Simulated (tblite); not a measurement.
## Geometry relaxation of C$_{5}$H$_{13}$BSi$_{2}$ (part 1 of 4)

System: C$_{5}$H$_{13}$BSi$_{2}$.
Method: GFN2-xTB geometry optimisation, gas phase (tblite 0.8.0).

It belongs to a series of runs on one base structure; here: H on Si replaced by allyl.

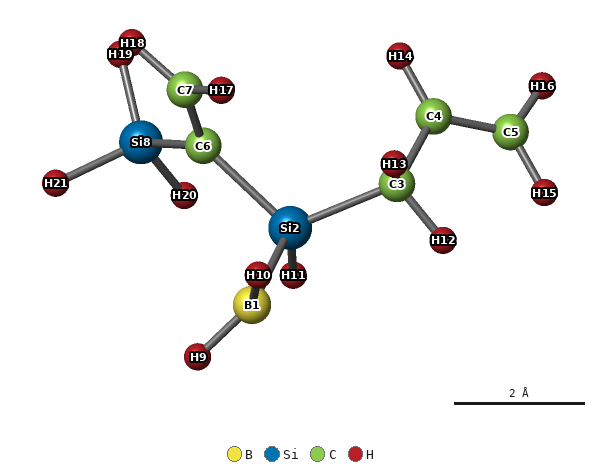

Figure 1. The starting structure (ball-and-stick view, seen at a tilt; atoms are numbered from 1 in the order of the input).

Input file:
```
{"job": {"kind": "relax", "xc": "GFN2-xTB", "basis": "xTB"}, "charge": 0, "multiplicity": 1}
B     -0.495300    -2.642200    -0.183500
Si    -0.055100    -0.755200    -0.509200
C      1.620700    -0.485300     0.235600
C      2.087500     0.929200     0.218700
C      3.220100     1.197500    -0.422700
C     -1.416000     0.184700     0.312400
C     -1.619500     0.167200     1.625800
Si    -2.511700     1.204900    -0.772200
H     -1.341900    -3.136700    -0.844300
H     -0.305900    -3.020600     0.934900
H     -0.113700    -0.456800    -1.940000
H      2.333900    -1.069300    -0.402800
H      1.669500    -0.968100     1.242000
H      1.543700     1.705800     0.737000
H      3.766600     0.421300    -0.940800
H      3.636400     2.200300    -0.470700
H     -0.976500    -0.424400     2.284700
H     -2.455200     0.749200     2.045800
H     -2.883400     2.485300    -0.179900
H     -1.930400     1.313700    -2.113900
H     -3.782700     0.416200    -0.857200
```

The first line tells a small driver script what to run in tblite; the rest is the geometry in Å.

Run on 1 CPU thread, shared host.

Run as:
```bash
OMP_NUM_THREADS=1 python <driver script> task.json out
```

The program's output:
```
step      E/eV     max force
  0    -595.59336    2.016
  1    -595.75819    1.011
  2    -595.85184    0.776
  3    -595.89503    0.521
  4    -595.95126    0.559
  5    -595.99831    0.448
  6    -596.01626    0.383
  7    -596.03478    0.371
  8    -596.04817    0.336
  9    -596.06225    0.340
 10    -596.07442    0.234
 11    -596.08346    0.242
 12    -596.09003    0.163
 13    -596.09542    0.186
 14    -596.09994    0.177
 15    -596.10378    0.136
 16    -596.10704    0.110
 17    -596.10956    0.114
 18    -596.11140    0.095
 19    -596.11285    0.073
 20    -596.11432    0.079
 21    -596.11607    0.108
 22    -596.11796    0.119
 23    -596.11968    0.083
 24    -596.12129    0.094
 25    -596.12315    0.097
 26    -596.12564    0.130
 27    -596.12854    0.141
 28    -596.13104    0.122
 29    -596.13291    0.092
 30    -596.13469    0.110
 31    -596.13669    0.106
 32    -596.13884    0.100
 33    -596.14099    0.102
 34    -596.14307    0.132
 35    -596.14522    0.140
 36    -596.14743    0.104
 37    -596.14929    0.080
 38    -596.15074    0.082
 39    -596.15213    0.095
 40    -596.15351    0.081
 41    -596.15473    0.088
 42    -596.15574    0.075
 43    -596.15667    0.070
 44    -596.15758    0.074
 45    -596.15844    0.059
 46    -596.15918    0.061
 47    -596.15985    0.061
 48    -596.16055    0.075
 49    -596.16131    0.065
 50    -596.16204    0.067
 51    -596.16266    0.063
 52    -596.16314    0.047
 53    -596.16353    0.045
 54    -596.16389    0.039
 55    -596.16429    0.049
 56    -596.16474    0.058
 57    -596.16519    0.049
 58    -596.16552    0.036
 59    -596.16573    0.031
 60    -596.16588    0.028
 61    -596.16600    0.025
 62    -596.16612    0.021
 63    -596.16623    0.033
 64    -596.16639    0.043
 65    -596.16663    0.056
 66    -596.16696    0.063
 67    -596.16730    0.045
 68    -596.16755    0.034
 69    -596.16774    0.032
 70    -596.16797    0.050
 71    -596.16836    0.068
 72    -596.16892    0.066
 73    -596.16947    0.042
 74    -596.16987    0.033
 75    -596.17016    0.038
 76    -596.17042    0.041
 77    -596.17072    0.036
 78    -596.17103    0.036
 79    -596.17133    0.040
 80    -596.17169    0.057
 81    -596.17217    0.056
 82    -596.17269    0.048
 83    -596.17308    0.034
 84    -596.17336    0.034
 85    -596.17357    0.035
 86    -596.17383    0.033
 87    -596.17421    0.038
 88    -596.17452    0.038
 89    -596.17484    0.044
 90    -596.17519    0.040
 91    -596.17564    0.048
 92    -596.17616    0.055
 93    -596.17665    0.042
 94    -596.17703    0.042
 95    -596.17722    0.061
 96    -596.17766    0.051
 97    -596.17813    0.044
 98    -596.17895    0.045
 99    -596.17972    0.055
100    -596.18068    0.062
101    -596.18115    0.064
102    -596.18170    0.039
103    -596.18187    0.038
104    -596.18216    0.035
105    -596.18246    0.038
106    -596.18285    0.036
107    -596.18315    0.032
108    -596.18338    0.035
109    -596.18355    0.034
110    -596.18376    0.042
111    -596.18400    0.037
112    -596.18415    0.031
113    -596.18426    0.018
114    -596.18432    0.020
115    -596.18440    0.022
116    -596.18450    0.023
117    -596.18460    0.021
118    -596.18470    0.021
119    -596.18479    0.022
120    -596.18487    0.020
121    -596.18494    0.016
122    -596.18500    0.014
123    -596.18504    0.013
124    -596.18509    0.014
125    -596.18515    0.015
126    -596.18521    0.019
127    -596.18527    0.019
128    -596.18535    0.019
129    -596.18544    0.022
130    -596.18554    0.025
131    -596.18564    0.024
132    -596.18576    0.025
133    -596.18589    0.022
134    -596.18601    0.022
135    -596.18612    0.024
136    -596.18622    0.019
137    -596.18629    0.017
138    -596.18636    0.019
139    -596.18643    0.016
140    -596.18652    0.019
141    -596.18661    0.017
142    -596.18667    0.014
143    -596.18670    0.011
144    -596.18672    0.012
145    -596.18675    0.012
146    -596.18679    0.013
147    -596.18683    0.011
148    -596.18685    0.009
```

Trajectory as extended XYZ (Å, eV, eV/Å), 39 of the 149 frames kept, from step=0 to step=148:
```
21
Properties=species:S:1:pos:R:3:forces:R:3 step=0 energy=-595.59336
B    -0.4953   -2.6422   -0.1835   -0.8480   0.3430   0.6780
Si   -0.0551   -0.7552   -0.5092   -0.3010  -1.8280  -0.7950
C     1.6207   -0.4853    0.2356    1.3610  -0.2340   0.3550
C     2.0875    0.9292    0.2187    0.9970  -0.4770  -0.1660
C     3.2201    1.1975   -0.4227   -0.1840   0.6170   0.1380
C    -1.4160    0.1847    0.3124   -0.0670   0.5300   0.7440
C    -1.6195    0.1672    1.6258   -0.1480   0.0550   0.2520
Si   -2.5117    1.2049   -0.7722   -1.2890  -0.0580  -0.6740
H    -1.3419   -3.1367   -0.8443    0.4560  -0.2110   0.2170
H    -0.3059   -3.0206    0.9349   -0.0120  -0.2520  -0.6950
H    -0.1137   -0.4568   -1.9400    0.2270   0.3920  -0.2550
H     2.3339   -1.0693   -0.4028   -0.4250   0.3460   0.5780
H     1.6695   -0.9681    1.2420   -0.0560   0.6270  -0.5410
H     1.5437    1.7058    0.7370   -0.1060  -0.2030   0.0080
H     3.7666    0.4213   -0.9408   -0.0200   0.1750   0.0910
H     3.6364    2.2003   -0.4707   -0.1110  -0.2550  -0.0630
H    -0.9765   -0.4244    2.2847   -0.4950   0.3550  -0.0380
H    -2.4552    0.7492    2.0458    0.6430  -0.4750   0.1160
H    -2.8834    2.4853   -0.1799    0.1340   0.1420   0.0130
H    -1.9304    1.3137   -2.1139   -0.0560   0.1580   0.1260
H    -3.7827    0.4162   -0.8572    0.3010   0.2550  -0.0880
21
Properties=species:S:1:pos:R:3:forces:R:3 step=4 energy=-595.95126
B    -0.5816   -2.6302   -0.1334   -0.1590   0.0070   0.0500
Si   -0.0621   -0.8374   -0.5443   -0.0750   0.5410   0.0450
C     1.6507   -0.4867    0.2323    0.0000  -0.1800  -0.1390
C     2.1364    0.9098    0.2303   -0.4320  -0.0580   0.0760
C     3.2272    1.2236   -0.4284    0.4860   0.1720  -0.2170
C    -1.4079    0.2213    0.3184    0.1010  -0.0290  -0.4710
C    -1.6197    0.1691    1.6240   -0.0100   0.0500   0.2150
Si   -2.5752    1.2053   -0.7996    0.1970   0.0080   0.1870
H    -1.3156   -3.1755   -0.8328   -0.2450  -0.4550  -0.1450
H    -0.3037   -3.0632    0.9007    0.0140  -0.3890   0.2420
H    -0.0874   -0.4190   -1.9632    0.1820   0.1010   0.0410
H     2.3436   -1.0712   -0.3737    0.1850  -0.1380   0.1080
H     1.6685   -0.9217    1.2322   -0.0550   0.1570   0.0950
H     1.5446    1.6649    0.7316    0.0060  -0.1220   0.0920
H     3.7723    0.4438   -0.9352    0.1640   0.1140  -0.0790
H     3.6373    2.2141   -0.4797   -0.0050   0.1320  -0.0250
H    -1.0071   -0.4072    2.3022   -0.0200  -0.0080   0.0140
H    -2.4248    0.7278    2.0807    0.0530   0.0100   0.1200
H    -2.8723    2.4982   -0.1832    0.0040   0.0640  -0.0520
H    -1.9384    1.3320   -2.1070   -0.0870   0.1210  -0.0340
H    -3.7938    0.4193   -0.8725   -0.3030  -0.0980  -0.1250
21
Properties=species:S:1:pos:R:3:forces:R:3 step=8 energy=-596.04817
B    -0.6469   -2.6364   -0.1077    0.1140  -0.1450  -0.1230
Si   -0.0734   -0.8179   -0.5478    0.0620  -0.3130   0.1050
C     1.6663   -0.5035    0.2170   -0.0750   0.1050  -0.0080
C     2.1433    0.9017    0.2074    0.1760   0.0510  -0.1490
C     3.2509    1.2445   -0.4339   -0.2100  -0.0580   0.0580
C    -1.4040    0.2380    0.3086   -0.0960   0.0390   0.0410
C    -1.6125    0.1793    1.6200    0.0030   0.0140   0.1000
Si   -2.5918    1.2046   -0.7923   -0.1040   0.0450  -0.0570
H    -1.3308   -3.2579   -0.8333    0.0370   0.0400   0.1740
H    -0.3107   -3.1384    0.9040   -0.1580   0.0430  -0.1780
H    -0.0412   -0.3832   -1.9661    0.0970   0.0180   0.1200
H     2.3817   -1.1033   -0.3435    0.0590  -0.1480   0.0590
H     1.6553   -0.8768    1.2419   -0.0410   0.0060   0.0390
H     1.5445    1.6273    0.7464    0.0620  -0.0620  -0.0590
H     3.8088    0.4778   -0.9498    0.1050   0.1460  -0.0520
H     3.6379    2.2467   -0.4864   -0.0460   0.0230   0.0480
H    -1.0172   -0.4034    2.3060    0.1650  -0.0700  -0.0660
H    -2.4053    0.7244    2.1097   -0.0790   0.1180  -0.0360
H    -2.8679    2.5141   -0.1937   -0.0420  -0.0230  -0.0260
H    -1.9618    1.3625   -2.1067   -0.1140   0.0510   0.0420
H    -3.8341    0.4168   -0.9003    0.0860   0.1210  -0.0320
21
Properties=species:S:1:pos:R:3:forces:R:3 step=12 energy=-596.09003
B    -0.6464   -2.6678   -0.1245    0.0360  -0.0270  -0.0160
Si   -0.0752   -0.8457   -0.5290   -0.0140   0.0360  -0.0400
C     1.6740   -0.5117    0.2118   -0.0050  -0.0900   0.0660
C     2.1486    0.8940    0.1775    0.0290  -0.1180   0.1090
C     3.2552    1.2567   -0.4449    0.0480   0.0520  -0.0900
C    -1.4181    0.2402    0.3151    0.0550  -0.1210  -0.0790
C    -1.6088    0.1898    1.6314   -0.0020  -0.0180  -0.0750
Si   -2.6072    1.2119   -0.7907    0.0800   0.0020   0.0420
H    -1.3449   -3.2999   -0.8096   -0.0750   0.0130  -0.1270
H    -0.3456   -3.1741    0.8837    0.0260  -0.0200   0.0970
H     0.0039   -0.3664   -1.9323    0.0000  -0.0360   0.0900
H     2.4023   -1.1441   -0.3065   -0.0950   0.0220   0.0710
H     1.6392   -0.8488    1.2503    0.0320   0.0240   0.0390
H     1.5555    1.6029    0.7421   -0.0010   0.0300  -0.1140
H     3.8507    0.5274   -0.9712    0.0020   0.0230  -0.0450
H     3.6236    2.2670   -0.4762   -0.0690   0.0600   0.0570
H    -0.9900   -0.4111    2.2874   -0.0570   0.1120  -0.0070
H    -2.4045    0.7455    2.1143    0.1260  -0.0320   0.0370
H    -2.8788    2.5216   -0.2026   -0.0640   0.0500   0.0550
H    -1.9980    1.3908   -2.1040    0.0040   0.0260  -0.0720
H    -3.8446    0.4388   -0.9226   -0.0550   0.0100   0.0020
21
Properties=species:S:1:pos:R:3:forces:R:3 step=16 energy=-596.10704
B    -0.6420   -2.6928   -0.1346   -0.0650  -0.0120   0.0390
Si   -0.0729   -0.8631   -0.5226    0.0550  -0.0450   0.0390
C     1.6740   -0.5236    0.2255    0.0310   0.0350   0.0620
C     2.1638    0.8764    0.1774   -0.0380   0.0660  -0.0800
C     3.2555    1.2656   -0.4598   -0.0170  -0.0440   0.0600
C    -1.4196    0.2222    0.3034   -0.0560   0.0390  -0.0180
C    -1.6048    0.1902    1.6204    0.0450   0.0000  -0.0080
Si   -2.6047    1.2182   -0.7877   -0.0490   0.0250  -0.0590
H    -1.3610   -3.3097   -0.8216    0.0420   0.0540  -0.0400
H    -0.3579   -3.1911    0.8874    0.0060  -0.0170  -0.0280
H     0.0243   -0.3644   -1.9061   -0.0050  -0.0010  -0.1000
H     2.3964   -1.1658   -0.2786    0.0190  -0.0770   0.0020
H     1.6379   -0.8357    1.2693    0.0070  -0.0380   0.0990
H     1.5613    1.5965    0.7156   -0.0180   0.0220   0.0050
H     3.8705    0.5568   -0.9914    0.0000   0.0240  -0.0310
H     3.6001    2.2868   -0.4604   -0.0720  -0.0220  -0.0160
H    -0.9838   -0.3957    2.2811    0.0540  -0.0310   0.0420
H    -2.3812    0.7524    2.1214    0.0120   0.0420  -0.0440
H    -2.8961    2.5298   -0.1952    0.0100  -0.0740   0.0240
H    -2.0146    1.4090   -2.1136    0.0050   0.0140   0.0270
H    -3.8543    0.4550   -0.9304    0.0340   0.0390   0.0250
21
Properties=species:S:1:pos:R:3:forces:R:3 step=19 energy=-596.11285
B    -0.6470   -2.7010   -0.1334   -0.0080   0.0720   0.0050
Si   -0.0668   -0.8708   -0.5176   -0.0130   0.0110  -0.0370
C     1.6791   -0.5273    0.2396   -0.0490  -0.0450  -0.0110
C     2.1618    0.8749    0.1706   -0.0360  -0.0440   0.0440
C     3.2558    1.2650   -0.4600   -0.0240   0.0070  -0.0110
C    -1.4247    0.2176    0.2968    0.0560  -0.0050  -0.0080
C    -1.5978    0.1904    1.6156    0.0200   0.0240   0.0100
Si   -2.6074    1.2219   -0.7923    0.0320  -0.0110   0.0140
H    -1.3629   -3.3058   -0.8342    0.0420   0.0310   0.0000
H    -0.3607   -3.2001    0.8877   -0.0260  -0.0380  -0.0460
H     0.0300   -0.3661   -1.9073    0.0030  -0.0510   0.0190
H     2.3941   -1.1809   -0.2662    0.0140   0.0090   0.0710
H     1.6395   -0.8353    1.2877    0.0300   0.0240  -0.0060
H     1.5602    1.5987    0.7058   -0.0200  -0.0030   0.0020
H     3.8767    0.5696   -1.0026   -0.0120   0.0050   0.0190
H     3.5815    2.2914   -0.4568   -0.0220   0.0090  -0.0480
H    -0.9767   -0.3914    2.2820    0.0450  -0.0230  -0.0250
H    -2.3682    0.7590    2.1172   -0.0190   0.0520  -0.0240
H    -2.9018    2.5246   -0.1878    0.0150  -0.0240   0.0320
H    -2.0186    1.4175   -2.1157    0.0210   0.0200  -0.0010
H    -3.8550    0.4652   -0.9296   -0.0480  -0.0190   0.0010
21
Properties=species:S:1:pos:R:3:forces:R:3 step=23 energy=-596.11968
B    -0.6560   -2.6946   -0.1309    0.0390  -0.0580  -0.0410
Si   -0.0620   -0.8776   -0.5179    0.0100   0.0280   0.0490
C     1.6757   -0.5392    0.2560    0.0560   0.0440   0.0120
C     2.1537    0.8649    0.1708    0.0350   0.0270  -0.0010
C     3.2441    1.2648   -0.4621   -0.0490   0.0150  -0.0380
C    -1.4171    0.2142    0.2901    0.0100   0.0430   0.0170
C    -1.5826    0.1979    1.6110    0.0030   0.0190  -0.0220
Si   -2.6053    1.2197   -0.7944   -0.0120  -0.0370   0.0230
H    -1.3541   -3.2918   -0.8514   -0.0360  -0.0040  -0.0310
H    -0.3719   -3.2218    0.8749   -0.0240  -0.0010   0.0070
H     0.0389   -0.3826   -1.9078    0.0230  -0.0270  -0.0160
H     2.3969   -1.1983   -0.2317    0.0250   0.0120   0.0080
H     1.6467   -0.8288    1.3096   -0.0670   0.0080  -0.0120
H     1.5515    1.5973    0.6951   -0.0400  -0.0590   0.0170
H     3.8791    0.5856   -1.0091   -0.0390  -0.0390   0.0510
H     3.5502    2.2979   -0.4671   -0.0270  -0.0050  -0.0310
H    -0.9585   -0.3890    2.2742   -0.0370   0.0630  -0.0390
H    -2.3524    0.7793    2.1035    0.0640  -0.0270   0.0020
H    -2.9032    2.5112   -0.1681    0.0250  -0.0020   0.0220
H    -2.0173    1.4339   -2.1172   -0.0010   0.0020   0.0320
H    -3.8653    0.4739   -0.9280    0.0420  -0.0020  -0.0090
21
Properties=species:S:1:pos:R:3:forces:R:3 step=27 energy=-596.12854
B    -0.6539   -2.7036   -0.1435   -0.0100  -0.0290  -0.0270
Si   -0.0495   -0.8817   -0.5070    0.0610  -0.1090  -0.0660
C     1.6844   -0.5466    0.2798   -0.0270  -0.0400   0.0040
C     2.1470    0.8571    0.1743   -0.0750   0.0200   0.0050
C     3.2168    1.2717   -0.4794    0.0420   0.0050   0.0330
C    -1.4000    0.2220    0.2797    0.0090  -0.0190  -0.0700
C    -1.5601    0.2163    1.5986    0.0180   0.0120   0.0070
Si   -2.6040    1.2125   -0.7903   -0.0010   0.1240  -0.0360
H    -1.3542   -3.2752   -0.8844   -0.0080  -0.0050  -0.0160
H    -0.3977   -3.2534    0.8582   -0.0060   0.0170  -0.0120
H     0.0609   -0.4157   -1.9084    0.0290   0.0020   0.0190
H     2.4115   -1.2174   -0.1800    0.0360   0.0170  -0.0280
H     1.6331   -0.8151    1.3365   -0.0530  -0.0060   0.0400
H     1.5246    1.5773    0.6880   -0.0390   0.0410   0.0370
H     3.8704    0.5935   -1.0022   -0.0190  -0.0410  -0.0180
H     3.4991    2.3097   -0.4948    0.0040   0.0410  -0.0630
H    -0.9380   -0.3692    2.2554    0.0790  -0.0230   0.1070
H    -2.3174    0.8048    2.0907   -0.0690   0.0540   0.0760
H    -2.8963    2.4912   -0.1342    0.0110   0.0060   0.0060
H    -2.0172    1.4574   -2.1074   -0.0060  -0.0110   0.0100
H    -3.8684    0.4813   -0.9302    0.0240  -0.0550  -0.0110
```

Run time: the GFN2-xTB geometry optimisation behind this (21 atoms in its input) took 1.5 s (wall time) on one thread of Arm Neoverse V1, with a peak memory of 0.18 GiB. The machine was shared with other jobs.
